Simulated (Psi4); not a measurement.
**UBLYP/6-311+G(d,p) run of C3H7 (methylethyl)**

What is the vertical electron affinity of C3H7 (methylethyl) at UBLYP/6-311+G**? 

Program for the calculation: Psi4 1.11.

### 1 The molecule

C3H7: 10 atoms, total charge 0, spin state doublet. As SMILES, `C[CH]C`. Geometry: relaxed at PBE0-D4/def2-TZVP.

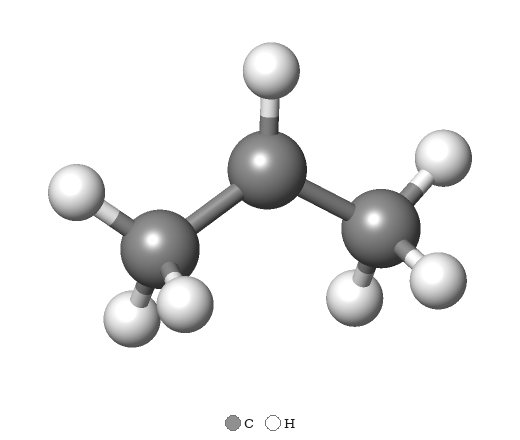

Viewed from a chosen angle; carbon grey, hydrogen white.

### 2 Energy and forces at UBLYP/6-311+G(d,p)

The input, job.py:

```python
import psi4

psi4.set_memory('1600 MB')
psi4.set_num_threads(1)
psi4.set_output_file('output.dat', False)

m = psi4.geometry("""
0 2
C
C 1 1.480903
C 2 1.480946 1 120.69243
H 1 1.096392 2 111.4187 3 -47.93487
H 1 1.091673 4 108.11374 2 123.67582
H 1 1.101967 5 107.01887 4 -113.72386
H 2 1.084159 1 119.00379 5 23.88601
H 3 1.09645 2 111.42036 7 -145.24352
H 3 1.091566 8 108.11541 2 -123.69202
H 3 1.102037 9 107.01361 8 113.71074
symmetry c1
no_reorient
no_com
""")

psi4.set_options({
    'basis': '6-311+G**',
    'reference': 'uks',
    'puream': True,
    'e_convergence': 1e-09,
    'd_convergence': 1e-08,
    'scf_type': 'pk',
    'dft_radial_points': 99,
    'dft_spherical_points': 590,
    'maxiter': 100,
})

result, w = psi4.gradient("blyp", return_wfn=True)
psi4.oeprop(w, "MULLIKEN_CHARGES", "DIPOLE", "QUADRUPOLE")
print('gradient / Eh bohr^-1')
print(result.np.round(6))
print(f'energy = {w.energy():.10f} Eh')
for k, v in sorted(psi4.core.scalar_variables().items()):
    print(f'{k:45s} {v:18.10f}')
```

The run is started by

```sh
$ python job.py
```

output.dat, cut to the lines that bear on the results:

```text
[...]
  Running in c1 symmetry.
[...]
  Nuclear repulsion =   75.722083616104257
[...]
  Multiplicity = 2
[...]
  Nalpha       = 13
  Nbeta        = 12
[...]
   @UKS iter   2:  -115.47282509754214    2.25045e+00   1.92166e-02 DIIS/ADIIS
[...]
   @UKS iter  11:  -118.43127176163783   -2.41215e-10   8.15513e-08 DIIS
[...]
   @S^2 Observed:                7.530424124E-01
[...]
  -Total Gradient:
     Atom            X                  Y                   Z
    ------   -----------------  -----------------  -----------------
       1       -0.001124302792    -0.001620551923     0.003009850828
       2       -0.000394787503    -0.003960520160    -0.002296002410
       3       -0.001092438430     0.001813596027    -0.002834138963
[... 6 lines of this table left out ...]
      10        0.004901198100     0.003468696310     0.000078517442
[...]
 Multipole Moments:
 ------------------------------------------------------------------------------------
     Multipole            Electronic (a.u.)      Nuclear  (a.u.)        Total (a.u.)
 ------------------------------------------------------------------------------------
 L = 1.  Multiply by 2.5417464519 to convert [e a0] to [Debye]
 Dipole X            :          0.1217876           -0.1977489           -0.0759614
 Dipole Y            :          0.7466644           -0.8047478           -0.0580834
 Dipole Z            :          0.4250342           -0.4580966           -0.0330625
 Magnitude           :                                                    0.1011777
 L = 2.  Multiply by 1.3450342976 to convert [e a0^2] to [Debye ang]
 Quadrupole XX       :        -27.6296080           11.1447866          -16.4848214
 Quadrupole XY       :          0.7674187           -1.0060171           -0.2385984
[...]
  Mulliken Charges: (a.u.)
   Center  Symbol    Alpha    Beta     Spin     Total
       1     C     3.20442  3.27768 -0.07325 -0.48210
       2     C     3.47900  2.48294  0.99606  0.03806
       3     C     3.20442  3.27768 -0.07326 -0.48210
[... 6 lines of this table left out ...]
      10     H     0.46590  0.40047  0.06543  0.13362
   Total alpha = 13.00000, Total beta = 12.00000, Total charge =  0.00000
```

On the terminal:

```text
gradient / Eh bohr^-1
[[-1.124e-03 -1.621e-03  3.010e-03]
 [-3.950e-04 -3.961e-03 -2.296e-03]
 [-1.092e-03  1.814e-03 -2.834e-03]
 [-3.333e-03  3.326e-03  2.657e-03]
 [-6.320e-04 -4.416e-03  2.422e-03]
 [ 4.929e-03  1.849e-03  2.964e-03]
 [ 7.120e-04 -4.221e-03 -2.400e-03]
 [-3.317e-03  3.955e-03  1.492e-03]
 [-6.500e-04 -1.940e-04 -5.093e-03]
 [ 4.901e-03  3.469e-03  7.900e-05]]
energy = -118.4312717617 Eh
CURRENT ENERGY                                   -118.4312717617
CURRENT REFERENCE ENERGY                         -118.4312717617
DD SOLVATION ENERGY                                 0.0000000000
DFT FUNCTIONAL TOTAL ENERGY                      -118.4312717617
DFT TOTAL ENERGY                                 -118.4312717617
DFT VV10 ENERGY                                     0.0000000000
DFT XC ENERGY                                     -18.8209002428
GRID ELECTRONS ALPHA                               13.0000008813
GRID ELECTRONS BETA                                12.0000012257
GRID ELECTRONS TOTAL                               25.0000021070
NUCLEAR REPULSION ENERGY                           75.7220836161
ONE-ELECTRON ENERGY                              -307.4493544200
PCM POLARIZATION ENERGY                             0.0000000000
PE ENERGY                                           0.0000000000
SCF ITERATION ENERGY                             -118.4312717617
SCF ITERATIONS                                     13.0000000000
SCF TOTAL ENERGY                                 -118.4312717617
TWO-ELECTRON ENERGY                               132.1168992850
XC GRID RADIAL POINTS                              99.0000000000
XC GRID SPHERICAL POINTS                          590.0000000000
XC GRID TOTAL POINTS                           555899.0000000000
```

It took 66 s on 1 thread of Intel Xeon Platinum 8488C (Sapphire Rapids), shared host; peak memory 0.61 GiB.

### 3 The singlet anion at the same level

The input, job.dat:

```
memory 1600 mb

molecule {
  -1 1
  C     -1.26762828     1.46397083    -1.49118288
  C      0.79746442    -0.28345892    -0.77459874
  C      0.87399833    -1.43524699     1.77483078
  H     -3.12258345     0.68918312    -0.98964957
  H     -1.27046287     1.87763188    -3.51224498
  H     -1.12136348     3.28736757    -0.49605311
  H      2.45928958    -0.39948810    -1.96720490
  H     -0.96508313    -2.23157758     2.30093053
  H      2.28430094    -2.93455570     1.90937928
  H      1.33206795    -0.03401507     3.24579359
  units bohr
  symmetry c1
}

set {
  basis 6-311+G**
  reference rks
  puream true
  e_convergence 1e-09
  d_convergence 1e-08
  scf_type pk
  dft_radial_points 99
  dft_spherical_points 590
}

E, wfn = gradient("blyp", return_wfn=True)
oeprop(wfn, "MAYER_INDICES", "QUADRUPOLE", "DIPOLE")
```

The run is started by

```sh
$ psi4 job.dat job.out -n 1
```

job.out, cut to the lines that bear on the results:

```text
[...]
  Running in c1 symmetry.
[...]
  Nuclear repulsion =   75.722075162325197
[...]
  Multiplicity = 1
[...]
  Nalpha       = 13
  Nbeta        = 13
[...]
   @RKS iter   1:  -117.22994666105515    5.16431e-01   1.34188e-02 ADIIS/DIIS
[...]
   @RKS iter  15:  -118.40429237161555   -2.89901e-12   3.21514e-09 DIIS
[...]
```

It took 43 s on 1 thread of Intel Xeon Platinum 8488C (Sapphire Rapids), shared host; peak memory 0.61 GiB.

### 4 What came out

At UBLYP/6-311+G**:

| quantity | value |
| --- | --- |
| doublet C3H7: total energy | -118.43127 Eh |
| doublet C3H7: dipole moment | 0.26 D |
| doublet C3H7: HOMO energy (highest over α and β) | -3.88 eV |
| doublet C3H7: LUMO energy (lowest over α and β) | -2.08 eV |
| doublet C3H7: ⟨S²⟩ | 0.753 |
| doublet C3H7: largest force on an atom | 0.311 eV/Å |
| singlet anion: total energy | -118.40429 Eh |
| singlet anion: HOMO energy | 3.28 eV |
| singlet anion: LUMO energy | 3.73 eV |
| singlet anion: HOMO–LUMO gap | 0.45 eV |
| singlet anion: largest force on an atom | 1.729 eV/Å |
| vertical electron affinity (to the singlet anion) | -0.734 eV |

**Reading.** The anion lies 0.73 eV (16.9 kcal/mol) above the neutral: the electron isn't bound at this level, and such a value depends on the basis. The largest force (doublet C3H7) is 0.31 eV/Å: the shape isn't a stationary point for this species at this level. Mulliken charges (doublet C3H7) run from -0.48 on C1 to +0.13 on H9; in a basis this large or diffuse they mean little. The HOMO of this anion lies above zero, so its frontier levels hang on the basis. The HOMO (singlet anion) lies at positive energy, 3.28 eV, as semi-local functionals often give for anions: either the electron is unbound or self-interaction and a compact basis push the level up; values depend on the basis.
